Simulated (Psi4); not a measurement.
## Run report: CH5Ge, single-point calculation (part 1 of 2)

System: CH5Ge, multiplicity 2.
Method: M06-2X/def2-SVP, UKS (Psi4 1.11).

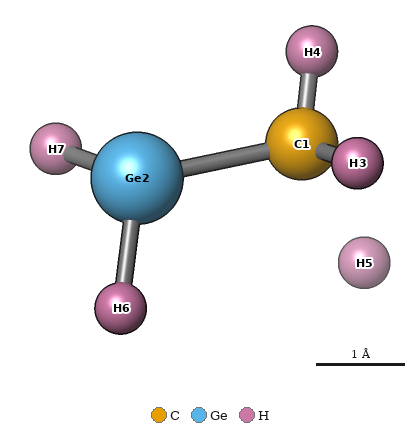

The structure as given in the input (ball-and-stick view, seen at a tilt; atoms are numbered from 1 in the order of the input). Sticks mark near contacts.

Input (job.py):
```python
import psi4

psi4.set_memory('1600 MB')
psi4.set_num_threads(1)
psi4.core.set_output_file('psi4.out', False)

with open('ch5ge.xyz') as f:
    atoms = ''.join(f.readlines()[2:])
molecule = psi4.geometry('0 2\n' + atoms + 'symmetry c1')

options = {'basis': 'def2-SVP', 'reference': 'uks', 'level_shift': 0.3, 'level_shift_cutoff': 1e-09, 'd_convergence': 1e-06, 'maxiter': 150}
psi4.set_options(options)

psi4.set_options({'reference': 'uhf', 'stability_analysis': 'follow', 'max_attempts': 5})
psi4.energy("scf")
psi4.set_options({'reference': 'uks', 'stability_analysis': 'none', 'guess': 'read', 'guess_mix': False})

energy_value, wavefunction = psi4.energy("M06-2X", molecule=molecule, return_wfn=True)
print(f'M06-2X energy: {energy_value:.10f} Eh')
for k, v in sorted(psi4.core.scalar_variables().items()):
    print(f'{k:45s} {v:18.10f}')
```

File ch5ge.xyz:
```
7
CH5Ge
C      0.023129    -1.056388     1.052680
Ge     0.666729     0.577712     1.922080
H     -0.882471    -1.413488     1.542880
H      0.783829    -1.835188     1.102080
H     -0.473200    -0.603400    -1.255600
H     -0.402371     1.693712     1.880280
H      1.969929     1.086612     1.264380
```

Machine: 1 thread of AMD EPYC (Zen 3), 192 GiB of memory available, shared host.

Launch command:
```bash
python job.py
```

Log:
```
=> Loading Basis Set <=

    Name: DEF2-SVP
    Role: ORBITAL
    Keyword: BASIS

         ---------------------------------------------------------
                                   SCF
                              UHF Reference
                        1 Threads,   1525 MiB Core
         ---------------------------------------------------------

  ==> Geometry <==

    Molecular point group: c1
    Full point group: C1

    Geometry (in Angstrom), charge = 0, multiplicity = 2:

       Center              X                  Y                   Z               Mass
    ------------   -----------------  -----------------  -----------------  -----------------
         C           -0.532788766462    -1.374640644535    -0.698458365709    12.000000000000
         GE           0.110811233538     0.259459355465     0.170941634291    73.921177761000
         H           -1.438388766462    -1.731740644535    -0.208258365709     1.007825032230
         H            0.227911233538    -2.153440644535    -0.649058365709     1.007825032230
         H           -1.029117766462    -0.921652644535    -3.006738365709     1.007825032230
         H           -0.958288766462     1.375459355465     0.129141634291     1.007825032230
         H            1.414011233538     0.768359355465    -0.486758365709     1.007825032230

  Running in c1 symmetry.

  Rotational constants: A =      1.49541  B =      0.27845  C =      0.27096 [cm^-1]
  Rotational constants: A =  44831.24170  B =   8347.72969  C =   8123.08030 [MHz]
  Nuclear repulsion =  102.850077367581662

  Charge       = 0
  Multiplicity = 2
  Electrons    = 43
  Nalpha       = 22
  Nbeta        = 21

  ==> Algorithm <==

  SCF Algorithm Type is DF.
  DIIS enabled.
  MOM disabled.
  Fractional occupation disabled.
  Guess Type is SAD.
  Energy threshold   = 1.00e-06
  Density threshold  = 1.00e-06
  Integral threshold = 1.00e-12

  ==> Primary Basis <==

  Basis Set: DEF2-SVP
    Blend: DEF2-SVP
    Number of shells: 33
    Number of basis functions: 71
    Number of Cartesian functions: 75
    Spherical Harmonics?: true
    Max angular momentum: 2

   => Loading Basis Set <=

    Name: (DEF2-SVP AUX)
    Role: JKFIT
    Keyword: DF_BASIS_SCF

  ==> Integral Setup <==

  DFHelper Memory: AOs need 0.019 GiB; user supplied 1.118 GiB.
  SCF_SUBTYPE=INCORE selected. In-core MEM_DF algorithm will be used.
  Using in-core AOs.

  ==> MemDFJK: Density-Fitted J/K Matrices <==

    J tasked:                   Yes
    K tasked:                   Yes
    wK tasked:                   No
    Memory [MiB]:              1144
    Algorithm:                 Core
    Schwarz Cutoff:           1E-12
    Mask sparsity (%):       0.7935
    Fitting Condition:        1E-10

   => Auxiliary Basis Set <=

  Basis Set: (DEF2-SVP AUX)
    Blend: DEF2-UNIVERSAL-JKFIT
    Number of shells: 115
    Number of basis functions: 431
    Number of Cartesian functions: 560
    Spherical Harmonics?: true
    Max angular momentum: 5

  Minimum eigenvalue in the overlap matrix is 1.2504061149E-02.
  Reciprocal condition number of the overlap matrix is 2.6994324227E-03.
    Using symmetric orthogonalization.

  ==> Pre-Iterations <==

  SCF Guess: Superposition of Atomic Densities via on-the-fly atomic UHF (no occupation information).

   -------------------------
    Irrep   Nso     Nmo
   -------------------------
     A         71      71
   -------------------------
    Total      71      71
   -------------------------

  ==> Iterations <==

                           Total Energy        Delta E     RMS |[F,P]|

   @DF-UHF iter SAD: -2111.01033650356112   -2.11101e+03   0.00000e+00
   @DF-UHF iter   1: -2114.21947196614565   -3.20914e+00   3.02449e-02 DIIS/ADIIS/SHIFT
   @DF-UHF iter   2: -2115.26817915721858   -1.04871e+00   1.96674e-02 DIIS/ADIIS/SHIFT
   @DF-UHF iter   3: -2115.59637728090638   -3.28198e-01   1.84679e-03 DIIS/ADIIS/SHIFT
   @DF-UHF iter   4: -2115.61736658226300   -2.09893e-02   1.05130e-03 DIIS/ADIIS/SHIFT
   @DF-UHF iter   5: -2115.63208728216478   -1.47207e-02   9.25346e-04 DIIS/ADIIS/SHIFT
   @DF-UHF iter   6: -2115.64574837923283   -1.36611e-02   8.59610e-04 DIIS/ADIIS/SHIFT
   @DF-UHF iter   7: -2115.66423850190131   -1.84901e-02   7.17032e-04 DIIS/ADIIS/SHIFT
   @DF-UHF iter   8: -2115.67642196364204   -1.21835e-02   5.73839e-04 DIIS/ADIIS/SHIFT
   @DF-UHF iter   9: -2115.68449617601163   -8.07421e-03   4.55030e-04 DIIS/ADIIS/SHIFT
   @DF-UHF iter  10: -2115.69134078307115   -6.84461e-03   2.45614e-04 DIIS/ADIIS/SHIFT
   @DF-UHF iter  11: -2115.69199873778916   -6.57955e-04   1.41620e-04 DIIS/ADIIS/SHIFT
   @DF-UHF iter  12: -2115.69219336048354   -1.94623e-04   8.53298e-05 DIIS/SHIFT
   @DF-UHF iter  13: -2115.69233314439225   -1.39784e-04   4.74502e-05 DIIS/SHIFT
   @DF-UHF iter  14: -2115.69237419082447   -4.10464e-05   2.56755e-05 DIIS/SHIFT
   @DF-UHF iter  15: -2115.69238655973550   -1.23689e-05   1.30240e-05 DIIS/SHIFT
   @DF-UHF iter  16: -2115.69238871300377   -2.15327e-06   6.58250e-06 DIIS/SHIFT
   @DF-UHF iter  17: -2115.69238947589292   -7.62889e-07   3.28456e-06 DIIS/SHIFT
   @DF-UHF iter  18: -2115.69238965788463   -1.81992e-07   1.69443e-06 DIIS/SHIFT
   @DF-UHF iter  19: -2115.69238970085826   -4.29736e-08   8.69886e-07 DIIS/SHIFT
  Energy and wave function converged.

    Wavefunction stable under totally symmetric rotations.
    Lowest totally symmetric eigenvalue: 0.147671
    Lowest UHF->UHF stability eigenvalues:
       A 0.147671

    Stability analysis over.

  ==> Post-Iterations <==

   @Spin Contamination Metric:   7.222948855E-01
   @S^2 Expected:                7.500000000E-01
   @S^2 Observed:                1.472294885E+00
   @S   Expected:                5.000000000E-01
   @S   Observed:                5.000000000E-01

    Orbital Energies [Eh]
    ---------------------

    Alpha Occupied:

       1A   -405.198296     2A    -52.125457     3A    -46.228253
       4A    -46.225450     5A    -46.225341     6A    -11.242888
       7A     -7.183709     8A     -5.165254     9A     -5.158256
      10A     -5.158142    11A     -1.633541    12A     -1.633252
      13A     -1.632668    14A     -1.629701    15A     -1.628326
      16A     -0.873599    17A     -0.695631    18A     -0.568338
      19A     -0.484436    20A     -0.467787    21A     -0.445356
      22A     -0.334078

    Alpha Virtual:

      23A      0.398858    24A      0.469769    25A      0.481228
      26A      0.515292    27A      0.544898    28A      0.561470
      29A      0.603011    30A      0.744706    31A      0.764102
      32A      0.811780    33A      0.829722    34A      0.867679
      35A      0.920291    36A      0.931926    37A      0.948308
      38A      0.995340    39A      1.085896    40A      1.110008
      41A      1.134391    42A      1.189543    43A      1.219201
      44A      1.270407    45A      1.393348    46A      1.408310
      47A      1.816743    48A      1.890369    49A      1.920133
      50A      1.938035    51A      2.010480    52A      2.060496
      53A      2.148222    54A      2.151280    55A      2.227720
      56A      2.245193    57A      2.277142    58A      2.445870
      59A      2.473552    60A      2.526059    61A      2.563722
      62A      2.763451    63A      2.838427    64A      2.999434
      65A      3.119302    66A      3.127770    67A      3.171503
      68A      3.286364    69A      3.370878    70A      3.448033
      71A      3.577593

    Beta Occupied:

       1A   -405.195902     2A    -52.124415     3A    -46.225261
       4A    -46.225218     5A    -46.224886     6A    -11.264794
       7A     -7.178732     8A     -5.157550     9A     -5.157434
      10A     -5.154077    11A     -1.631890    12A     -1.631169
      13A     -1.629733    14A     -1.628275    15A     -1.627478
      16A     -0.933429    17A     -0.661575    18A     -0.581674
      19A     -0.464231    20A     -0.457229    21A     -0.417556

    Beta Virtual:

      22A      0.347185    23A      0.395410    24A      0.470843
      25A      0.509678    26A      0.521659    27A      0.546039
      28A      0.553188    29A      0.623888    30A      0.748631
      31A      0.804233    32A      0.833763    33A      0.858008
      34A      0.872924    35A      0.957463    36A      0.969908
      37A      0.985286    38A      1.045996    39A      1.078091
      40A      1.097711    41A      1.148838    42A      1.157238
      43A      1.204638    44A      1.257077    45A      1.393708
      46A      1.414833    47A      1.796786    48A      1.891121
      49A      2.015506    50A      2.040504    51A      2.048622
      52A      2.103152    53A      2.153409    54A      2.173789
      55A      2.233087    56A      2.242476    57A      2.280522
      58A      2.441778    59A      2.472842    60A      2.495809
      61A      2.554873    62A      2.727197    63A      2.801216
      64A      2.983423    65A      3.131785    66A      3.139669
      67A      3.187293    68A      3.286975    69A      3.376321
      70A      3.438590    71A      3.564345

    Final Occupation by Irrep:
              A
    DOCC [    21 ]
    SOCC [     1 ]
    NA   [    22 ]
    NB   [    21 ]

  @DF-UHF Final Energy: -2115.69238970085826

   => Energetics <=

    Nuclear Repulsion Energy =            102.8500773675816617
    One-Electron Energy =               -3153.5745713594151312
    Two-Electron Energy =                 935.0321042909756670
    Total Energy =                      -2115.6923897008582571

  UHF NO Occupations:
  HONO-2 :   20  A 1.9975393
  HONO-1 :   21  A 1.5363803
  HONO-0 :   22  A 1.0000000
  LUNO+0 :   23  A 0.4636197
  LUNO+1 :   24  A 0.0024607
  LUNO+2 :   25  A 0.0010703
  LUNO+3 :   26  A 0.0006746

Computation Completed

Properties will be evaluated at   0.000000,   0.000000,   0.000000 [a0]

Properties computed using the SCF density matrix

 Multipole Moments:

 ------------------------------------------------------------------------------------
     Multipole            Electronic (a.u.)      Nuclear  (a.u.)        Total (a.u.)
 ------------------------------------------------------------------------------------

 L = 1.  Multiply by 2.5417464519 to convert [e a0] to [Debye]
 Dipole X            :          2.7566232           -2.7110879            0.0455352
 Dipole Y            :          4.7715046           -4.9287076           -0.1572030
 Dipole Z            :          5.8857629           -5.5601218            0.3256412
 Magnitude           :                                                    0.3644563

 ------------------------------------------------------------------------------------

	total time  =          5 seconds =       0.08 minutes

   => Loading Basis Set <=

    Name: DEF2-SVP
    Role: ORBITAL
    Keyword: BASIS

         ---------------------------------------------------------
                                   SCF
                              UKS Reference
                        1 Threads,   1525 MiB Core
         ---------------------------------------------------------

  ==> Geometry <==

    Molecular point group: c1
    Full point group: C1

    Geometry (in Angstrom), charge = 0, multiplicity = 2:
```

Cost: the Psi4 run behind this (7 atoms in its input) took 35 s of wall time on one thread of AMD EPYC 7R43 (Zen 3). The machine was shared with other jobs.
